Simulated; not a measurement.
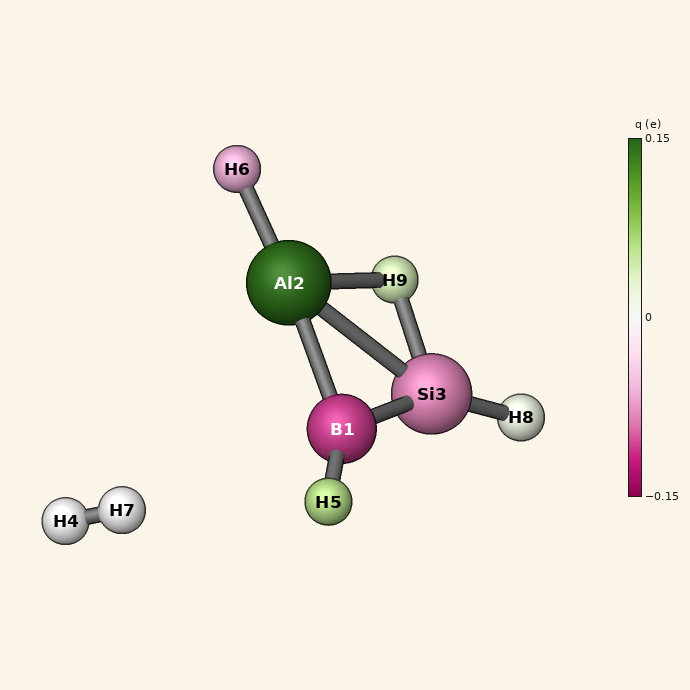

Atoms are coloured by their Mulliken charges. The computed structure is the end point of a PBE0-D4/def2-TZVP optimisation. No frequency run is at hand to confirm it as a minimum. Properties computed with RKS PBE0-D4/def2-TZVP.

Give the Mulliken charges atom by atom.

| atom | value (e) |
| --- | --- |
| B1 | −0.11 |
| Al2 | 0.14 |
| Si3 | −0.08 |
| H4 | 0.00 |
| H5 | 0.06 |
| H6 | −0.06 |
| H7 | 0.00 |
| H8 | 0.01 |
| H9 | 0.04 |

Mulliken values depend strongly on the basis set and can even reverse the polarity of a bond.

The PBE0-D4/def2-TZVP run behind this (9 atoms in its input) took 2 min on 2 threads of Arm Neoverse V1. The host was shared with other jobs. The program was a development build.
